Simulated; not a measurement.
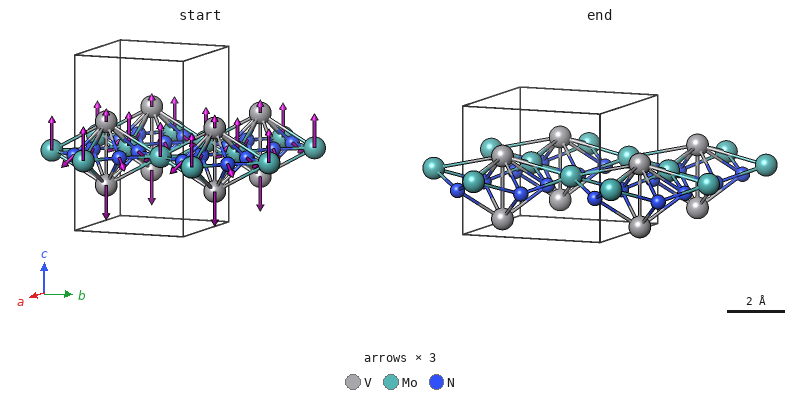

The structure of solid VMoN2 (a generated structure, set up in P4/mmm) (coarse preliminary run) before (left) and after (right) a relaxation, at one scale. The purple arrows give the displacements (the part carried along by the change of the cell is left out), magnified 3 times.

The picture is a ball-and-stick view of the cell of the calculation, repeated 2 × 2 × 1 with one cell outlined, seen slightly off an axis.

Computed with an electronic-structure code, DFT PBE, scalar-relativistic, plane waves, PAW. Settings: plane-wave cutoff 420 eV; k-point mesh 4 × 4 × 4; occupations gaussian; smearing width 0.1 eV; collinear spin; cell and atoms relaxed; force threshold 0.04 eV/Å; at most 70 steps.

> Summarise the run.

A V atom moves most relative to the cell: 0.42 Å along −c. By element the largest moves are V 0.42 Å, Mo 0.42 Å, N 0.22 Å. Cell: a = b 4.184 → 5.298 Å (+26.6 %), c 6.301 → 4.611 Å (−26.8 %). Volume +17.3 %. Some distances before and after: V–V 4.022 → 2.353 Å, Mo–Mo 2.959 → 3.746 Å, Mo–V 2.382 → 3.136 Å, N–N 1.741 → 2.443 Å. Bond angles that change, for instance: N–Mo–N 180.0° → 146.6°, V–Mo–V 122.8° → 155.3°, N–V–N 94.4° → 114.3°. The space group (tolerance 0.01 Å) goes from P4/mmm (No. 123) to P4mm (No. 99). The energy falls by 62.064 eV per cell of the calculation in 29 accepted moves (33 points after the start). Largest force component: 19 eV/Å at the start, 0.0023 eV/Å at the end. The pressure goes from 256.93 to −0.01 GPa. The line search rejected the trial step at point 26 of the run. The SCF was repeated 3 times at an unchanged geometry on a basis and grid sized afresh for the cell, which shifted the energy by 0.921 eV per cell of the calculation at most. The program noted that the starting moments weren't kept. The run may lie on a higher electronic state than the lowest, so the end point isn't shown to be the ground-state structure.

Limits of the set-up: the k-point mesh is coarse for a cell with partly filled bands.

Time and hardware: the PBE cell relaxation behind this (8 atoms in its input) took 42 min of wall time on one thread of Intel Xeon at 2.5 GHz (Skylake/Cascade Lake), with a peak memory of 0.51 GiB. Command: `dft run input.yaml --threads 1 --pin off --max-ram 2560MiB --backend cpu --events-out ev --progress --plain --runs-dir out`. The host was shared, so the time is rough. The program was a development build.
